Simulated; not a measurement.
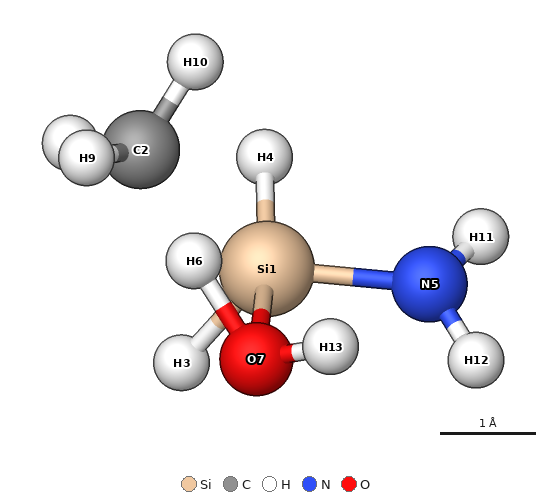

Figure 1. The input geometry of the first run (ball-and-stick view, seen at a tilt; atoms are numbered from 1 in the order of the input).

# Two runs on CH9NOSi

System: CH9NOSi.
Method of the first run: RKS r2SCAN-D4/def2-TZVPP.

The geometry comes from this level: PBE0-D4/def2-TZVP. Text and figures count atoms from 1; the logs count them from 0 in places.

Input file, the first run:
```yaml
crystal:
  periodic: [false, false, false]
  atoms:
    - {symbol: Si, position_ang: [-0.349732, 0.522353, 0.346400]}
    - {symbol: C, position_ang: [-0.033073, -1.631006, 0.360233]}
    - {symbol: H, position_ang: [-1.821624, 0.682091, 0.440040]}
    - {symbol: H, position_ang: [0.092575, 0.409543, 1.778412]}
    - {symbol: N, position_ang: [0.706646, 1.820902, -0.044817]}
    - {symbol: H, position_ang: [-0.265455, -0.899695, -0.786429]}
    - {symbol: O, position_ang: [-0.498930, 0.072592, -1.497701]}
    - {symbol: H, position_ang: [-0.756183, -1.790722, 1.161484]}
    - {symbol: H, position_ang: [-0.162536, -2.469765, -0.340929]}
    - {symbol: H, position_ang: [0.979510, -1.690346, 0.758022]}
    - {symbol: H, position_ang: [1.172819, 2.311218, 0.699818]}
    - {symbol: H, position_ang: [0.636329, 2.373276, -0.883208]}
    - {symbol: H, position_ang: [0.299653, 0.289659, -1.991323]}
basis:
  gaussian: {orbitals: def2-TZVPP}
hamiltonian: {xc: r2scan, dispersion: d4}
```

Command:
```bash
dft run in.yaml --threads 4 --pin off --events-out ev --progress --plain --max-ram 9574MiB
```

Hardware: 4 threads of Arm Neoverse V1, 23 GiB of memory available, shared host.

Output (the first run):
```
Functional definition: r2SCAN
  parameter k0 = 0.174
  parameter k1 = 0.065
  parameter a1 = 4.9479
  exchange = r2scan_x(k0 = k0, k1 = k1, a1 = a1)
  correlation = r2scan_c
1305 factors; their error is unknown
mean field evaluation 1: about -12581.2525 eV, gradient 9.2e1 eV
mean field evaluation 2: about -12557.0487 eV, gradient 1.3e2 eV
mean field evaluation 4: about -12596.7003 eV, gradient 1.1e1 eV
mean field evaluation 8: about -12596.9654 eV, gradient 3.1e-1 eV
mean field evaluation 16: about -12596.9366 eV, gradient 2.4e-4 eV
mean field -12596.93658840 eV, -462.9288811133 hartree, gradient 2.3e-5 eV, S^2 0.000000; 0 other end points of the search recorded, 0 dependent functions left out
reference -12596.93660087 eV, -462.9288815717 hartree; 22, 22 occupied and 239, 239 virtual orbitals, 1305 factors
Total energy: -12596.99449885 eV, -462.9310092833 hartree
```

For the second run the input was changed thus:
```diff
-    - {symbol: Si, position_ang: [-0.349732, 0.522353, 0.346400]}
-    - {symbol: C, position_ang: [-0.033073, -1.631006, 0.360233]}
-    - {symbol: H, position_ang: [-1.821624, 0.682091, 0.440040]}
-    - {symbol: H, position_ang: [0.092575, 0.409543, 1.778412]}
-    - {symbol: N, position_ang: [0.706646, 1.820902, -0.044817]}
-    - {symbol: H, position_ang: [-0.265455, -0.899695, -0.786429]}
-    - {symbol: O, position_ang: [-0.498930, 0.072592, -1.497701]}
-    - {symbol: H, position_ang: [-0.756183, -1.790722, 1.161484]}
-    - {symbol: H, position_ang: [-0.162536, -2.469765, -0.340929]}
-    - {symbol: H, position_ang: [0.979510, -1.690346, 0.758022]}
-    - {symbol: H, position_ang: [1.172819, 2.311218, 0.699818]}
-    - {symbol: H, position_ang: [0.636329, 2.373276, -0.883208]}
-    - {symbol: H, position_ang: [0.299653, 0.289659, -1.991323]}
+    - {symbol: Si, position_ang: [0.072426, 1.158052, -0.013343]}
+    - {symbol: C, position_ang: [-0.404157, -2.649268, 0.464030]}
+    - {symbol: H, position_ang: [-1.262022, 0.802072, 0.515930]}
+    - {symbol: H, position_ang: [1.182668, 0.609991, 0.809947]}
+    - {symbol: N, position_ang: [0.301459, 2.847232, 0.025313]}
+    - {symbol: H, position_ang: [-0.382345, -2.096173, -0.474532]}
+    - {symbol: O, position_ang: [0.059104, 0.464476, -1.511226]}
+    - {symbol: H, position_ang: [-1.290238, -2.364272, 1.031050]}
+    - {symbol: H, position_ang: [-0.432530, -3.719709, 0.260695]}
+    - {symbol: H, position_ang: [0.487684, -2.414556, 1.045300]}
+    - {symbol: H, position_ang: [1.188233, 3.265908, 0.243763]}
+    - {symbol: H, position_ang: [-0.359013, 3.510531, -0.341807]}
+    - {symbol: H, position_ang: [0.838731, 0.585817, -2.055120]}
```

Predict how the results change.

With the same method and basis, the second run lies 62.7 kcal/mol lower.

Output (the second run):
```
Functional definition: r2SCAN
  parameter k0 = 0.174
  parameter k1 = 0.065
  parameter a1 = 4.9479
  exchange = r2scan_x(k0 = k0, k1 = k1, a1 = a1)
  correlation = r2scan_c
1305 factors; their error is unknown
mean field evaluation 1: about -12582.1706 eV, gradient 9.7e1 eV
mean field evaluation 2: about -12554.2688 eV, gradient 1.4e2 eV
mean field evaluation 4: about -12599.5122 eV, gradient 9.0e0 eV
mean field evaluation 8: about -12599.6929 eV, gradient 1.9e-1 eV
mean field evaluation 16: about -12599.6628 eV, gradient 1.2e-4 eV
mean field -12599.66282123 eV, -463.0290683220 hartree, gradient 5.3e-5 eV, S^2 0.000000; 0 other end points of the search recorded, 0 dependent functions left out
reference -12599.66283510 eV, -463.0290688319 hartree; 22, 22 occupied and 239, 239 virtual orbitals, 1305 factors
Total energy: -12599.71176432 eV, -463.0308669473 hartree
```

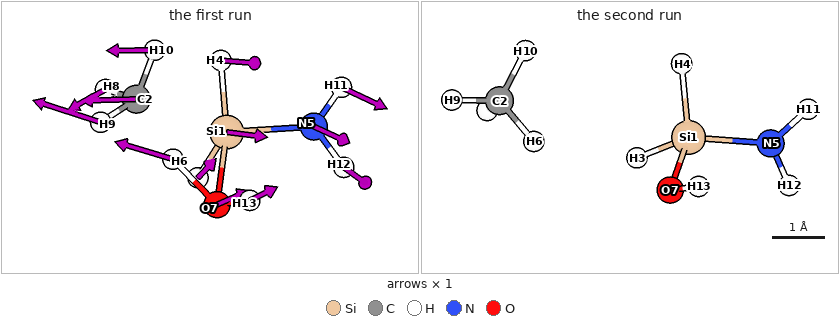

Figure 2. The two input geometries at one scale (ball-and-stick view, seen at a tilt). The pink arrows on the first give the shifts of the atoms after the best rigid fit, at true length. The largest move after the best rigid fit is that of H12, 1.60 Å. By element the largest moves are H 1.60 Å, C 1.10 Å, N 1.09 Å, Si 0.84 Å, O 0.72 Å. Among the contacts that change: H6–O7 1.227 → 2.798 Å, C2–H6 1.380 → 1.090 Å, Si1–O7 1.904 → 1.651 Å, Si1–H4 1.503 → 1.487 Å.

The two runs side by side:

| quantity | the first run | the second run |
| --- | --- | --- |
| outcome | converged | converged |
| total energy (hartree) | −462.931009 | −463.030867 |
| basis functions | 261 | 261 |
| wall time (shared host) | 3.8 s | 3.3 s |
